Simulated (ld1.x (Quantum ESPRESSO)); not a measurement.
# Er: generating and testing an ultrasoft potential

Task: generate the file, and judge it by its errors in other configurations, its logarithmic derivatives, its ghosts and its cutoff.

The numbers are computed with ld1.x (Quantum ESPRESSO) 7.5 (PBE, scalar-relativistic, spin-unpolarised reference atom).

### 1 Starting point

The settings as typed:

* element: erbium (Er, Z = 68)
* type: ultrasoft
* frozen core: [Kr] 4d10
* valence charge: 22
* reference configuration: 4f12 5s2 5p6 5d0 6s1.75 6p0.25
* partial waves: 5s (bound): rcut 1.65, rcutus 1.85 bohr; 6s (bound): rcut 1.65, rcutus 1.85 bohr; 5p (bound): rcut 2.10, rcutus 2.20 bohr; 6p (bound): rcut 2.10, rcutus 2.20 bohr; 5d (bound, empty): rcut 3.70, rcutus 3.90 bohr; 5d channel at 3.3 Ry: rcut 3.70, rcutus 3.90 bohr; 4f (bound): rcut 1.00, rcutus 1.25 bohr; 4f channel at 5.1 Ry: rcut 1.00, rcutus 1.25 bohr
* local potential: all-electron potential smoothed inside 1.20 bohr (lloc = -1)
* core correction: Bessel-smoothed model core inside 1.10 bohr
* augmentation charge: built from norm-conserving waves at rcut, not smoothed further

The nodes and maxima of the atom's own shells, from an earlier all-electron run, set the scale for the radii.

All-electron outer shells of the reference configuration (PBE, scalar-relativistic, ld1.x):

| shell | level (eV) | outermost node (bohr) | outermost maximum (bohr) |
| --- | --- | --- | --- |
| 4p | -314.95 | 0.27 | 0.49 |
| 4d | -165.74 | 0.25 | 0.51 |
| 5s | -52.27 | 0.60 | 1.11 |
| 5p | -26.79 | 0.65 | 1.28 |
| 6s | -4.06 | 1.52 | 3.34 |
| 4f | -3.53 | – | 0.51 |
| 6p | -1.32 | 1.87 | 4.68 |
| 5d | -1.19 | 0.73 | 2.08 |

### 2 The generation run

File Er.in:

```
 &input
   title='Er', zed=68., rel=1, dft='PBE', iswitch=3,
   config='[Xe] 4f12 5d0 6s1.75 6p0.25',
   nld=4, rlderiv=4.25, eminld=-6.0, emaxld=5.0, deld=0.02
 /
 &inputp
   pseudotype=3, tm=.true., lloc=-1, rcloc=1.20,
   nlcc=.true., new_core_ps=.true., rcore=1.10,
   file_pseudopw='Er.UPF', file_wfcaegen='ae.wfc', file_wfcncgen='nc.wfc', file_beta='beta', file_chi='chi', file_wfcusgen='us.wfc'
 /
8
5S  1  0   2.00   0.00  1.65  1.85  0.0
6S  2  0   1.75   0.00  1.65  1.85  0.0
5P  2  1   6.00   0.00  2.10  2.20  0.0
6P  3  1   0.25   0.00  2.10  2.20  0.0
5D  3  2   0.00   0.00  3.70  3.90  0.0
5D  3  2   0.00   3.30  3.70  3.90  0.0
4F  4  3  12.00   0.00  1.00  1.25  0.0
4F  4  3   0.00   5.10  1.00  1.25  0.0
 &test
   configts(1)='4f12 5s2 5p6 5d0 6s1.75 6p0.25'
 /
```

The run is started by

```console
$ ld1.x < Er.in > Er.out
```

What the program wrote to Er.out (without the banner and most projector matrices):

```text
     Program LD1 v.7.5
     --------------------------- All-electron run ----------------------------

     Er
     scalar relativistic calculation

     atomic number is 68.00
     dft =PBE   lsd =0 sic =0 latt =0  beta=0.20 tr2=1.0E-14
     Exchange-correlation= PBE
                           (   1   4   3   4   0   0   0)
     mesh =1267 r(mesh) = 100.03222 a.u. xmin = -7.00 dx = 0.01250
     1 Ry =  13.60569312 eV, c = 137.03599908

     n l     nl                  e(Ry)          e(Ha)          e(eV)
     1 0     1S 1( 2.00)     -4217.1680     -2108.5840    -57377.4942
     2 0     2S 1( 2.00)      -708.4842      -354.2421     -9639.4190
     2 1     2P 1( 6.00)      -626.5705      -313.2852     -8524.9257
     3 0     3S 1( 2.00)      -158.7655       -79.3828     -2160.1149
     3 1     3P 1( 6.00)      -133.8528       -66.9264     -1821.1595
     4 0     4S 1( 2.00)       -31.3393       -15.6697      -426.3933
     4 1     4P 1( 6.00)       -23.1481       -11.5741      -314.9463
     3 2     3D 1(10.00)      -102.6933       -51.3467     -1397.2138
     5 0     5S 1( 2.00)        -3.8416        -1.9208       -52.2672
     5 1     5P 1( 6.00)        -1.9688        -0.9844       -26.7871
     4 2     4D 1(10.00)       -12.1816        -6.0908      -165.7396
     4 3     4F 1(12.00)        -0.2594        -0.1297        -3.5290
     5 2     5D 1( 0.00)        -0.0876        -0.0438        -1.1918
     6 0     6S 1( 1.75)        -0.2985        -0.1493        -4.0616
     6 1     6P 1( 0.25)        -0.0968        -0.0484        -1.3164

     final scf error:  8.1E-15 reached in  38 iterations

     Etot =  -26172.695754 Ry,  -13086.347877 Ha, -356097.666632 eV

     Ekin =   28379.535861 Ry,   14189.767931 Ha,  386123.255898 eV
     Encl =  -64235.670767 Ry,  -32117.835384 Ha, -873970.824011 eV
     Eh   =   10238.677550 Ry,    5119.338775 Ha,  139304.304728 eV
     Exc  =    -555.238398 Ry,    -277.619199 Ha,   -7554.403248 eV

     normalization and overlap integrals

     s(1S/1S) =  1.000000  <r> =   0.0204  <r2> =    0.0006  r(max) =   0.0128
     s(2S/2S) =  1.000000  <r> =   0.0865  <r2> =    0.0088  r(max) =   0.0728
     s(2P/2P) =  1.000000  <r> =   0.0767  <r2> =    0.0072  r(max) =   0.0596
     s(3S/3S) =  1.000000  <r> =   0.2253  <r2> =    0.0580  r(max) =   0.2081
     s(3P/3P) =  1.000000  <r> =   0.2245  <r2> =    0.0584  r(max) =   0.2030
     s(4S/4S) =  1.000000  <r> =   0.5081  <r2> =    0.2915  r(max) =   0.4750
     s(4P/4P) =  1.000000  <r> =   0.5391  <r2> =    0.3307  r(max) =   0.4931
     s(3D/3D) =  1.000000  <r> =   0.2038  <r2> =    0.0487  r(max) =   0.1662
     s(5S/5S) =  1.000000  <r> =   1.2531  <r2> =    1.7704  r(max) =   1.1113
     s(5P/5P) =  1.000000  <r> =   1.4963  <r2> =    2.5571  r(max) =   1.2751
     s(4D/4D) =  1.000000  <r> =   0.5838  <r2> =    0.3958  r(max) =   0.5120
     s(4F/4F) =  1.000000  <r> =   0.8317  <r2> =    0.9727  r(max) =   0.5120
     s(5D/5D) =  1.000000  <r> =   3.5604  <r2> =   16.6529  r(max) =   2.0761
     s(6S/6S) =  1.000000  <r> =   3.9904  <r2> =   18.1865  r(max) =   3.3384
     s(6P/6P) =  1.000000  <r> =   5.8516  <r2> =   39.7698  r(max) =   4.6786

     ------------------------ End of All-electron run ------------------------

     --------------------- Generating US pseudopotential ---------------------

      Generating local potential from pseudized AE potential:
      Matching radius rcloc =   1.2000

      Local pseudo, rcloc= 1.198 Estimated cut-off energy=    17.34 Ry

      Computing core charge for nlcc:

       r > 1.11 : true rho core
      Core charge pseudized with two Bessel functions
      Integrated core pseudo-charge :   9.86

      Wfc   5S  rcut= 1.658  Using Troullier-Martins method
      Wfc-us  5S rcutus= 1.832  Estimated cut-off energy=    15.97 Ry

      Wfc   6S  rcut= 1.658  Using Troullier-Martins method
      Wfc-us  6S rcutus= 1.832  Estimated cut-off energy=    31.06 Ry

      Wfc   5P  rcut= 2.076  Using Troullier-Martins method
      Wfc-us  5P rcutus= 2.183  Estimated cut-off energy=    17.61 Ry

      Wfc   6P  rcut= 2.076  Using Troullier-Martins method
      Wfc-us  6P rcutus= 2.183  Estimated cut-off energy=    31.43 Ry

      Wfc   5D  rcut= 3.690  Using Troullier-Martins method
      Wfc-us  5D rcutus= 3.879  Estimated cut-off energy=     7.59 Ry

      Wfc   5D  rcut= 3.690  Using Troullier-Martins method
      Wfc-us  5D rcutus= 3.879  Estimated cut-off energy=    12.39 Ry

      Wfc   4F  rcut= 1.006  Using Troullier-Martins method
      Wfc-us  4F rcutus= 1.259  Estimated cut-off energy=   100.10 Ry

      Wfc   4F  rcut= 1.006  Using Troullier-Martins method
      Wfc-us  4F rcutus= 1.259  Estimated cut-off energy=    87.90 Ry

     ------------------- End of pseudopotential generation -------------------

     [... the all-electron block is printed once more ...]


     Computing logarithmic derivative in   4.25997
     Computing logarithmic derivative in   4.25997
     Computing the partial wave expansion
     R is outside the sphere for l=    0 j= 0.00
     R is outside the sphere for l=    0 j= 0.00
     R is outside the sphere for l=    1 j= 0.00
     R is outside the sphere for l=    1 j= 0.00
     R is outside the sphere for l=    2 j= 0.00
     R is outside the sphere for l=    2 j= 0.00
     R is outside the sphere for l=    3 j= 0.00
     R is outside the sphere for l=    3 j= 0.00

     ---------------------- Testing the pseudopotential ----------------------

     Er
     scalar relativistic calculation

     atomic number is 68.00   valence charge is 22.00
     dft =PBE   lsd =0 sic =0 latt =0  beta=0.20 tr2=1.0E-14
     mesh =1267 r(mesh) = 100.03222 xmin = -7.00 dx = 0.01250

     n l     nl             e AE (Ry)        e PS (Ry)    De AE-PS (Ry)
     4 3     4F   1(12.00)       -0.25938       -0.35506        0.09568  !
     1 0     5S   1( 2.00)       -3.84157       -3.91049        0.06892  !
     2 1     5P   1( 6.00)       -1.96882       -2.03342        0.06461  !
     3 2     5D   1( 0.00)       -0.08759       -0.11387        0.02628  !
     2 0     6S   1( 1.75)       -0.29852       -0.27474       -0.02378  !
     3 1     6P   1( 0.25)       -0.09675       -0.10042        0.00367

     eps = 3.8E-15  iter = 22

     Etot =  -26172.695754 Ry,  -13086.347877 Ha, -356097.666632 eV
     Etotps =  -408.119206 Ry,    -204.059603 Ha,   -5552.744674 eV

     Ekin =     104.931182 Ry,      52.465591 Ha,    1427.661457 eV
     Encl =    -974.377393 Ry,    -487.188696 Ha,  -13257.079789 eV
     Ehrt =     366.821953 Ry,     183.410976 Ha,    4990.866918 eV
     Ecxc =     -71.323054 Ry,     -35.661527 Ha,    -970.399582 eV
     (Ecc =     -23.651145 Ry,     -11.825573 Ha,    -321.790226 eV)
     Epseu=     165.828106 Ry,      82.914053 Ha,    2256.206323 eV

     ---------------------- End of pseudopotential test ----------------------
```

Wall time 4.2 s (1 thread of Neoverse-V1, shared host). (Generation and the later configuration tests together.)

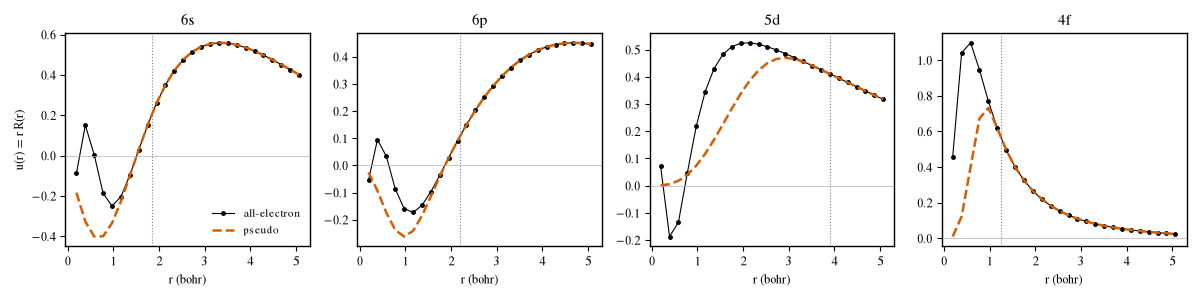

All-electron and pseudo partial waves (6s, 6p, 5d, 4f), with the matching radii dotted. The curves join 26 sampled radii, too few to resolve the innermost nodes.

(Part 1 of 2 ends here.)
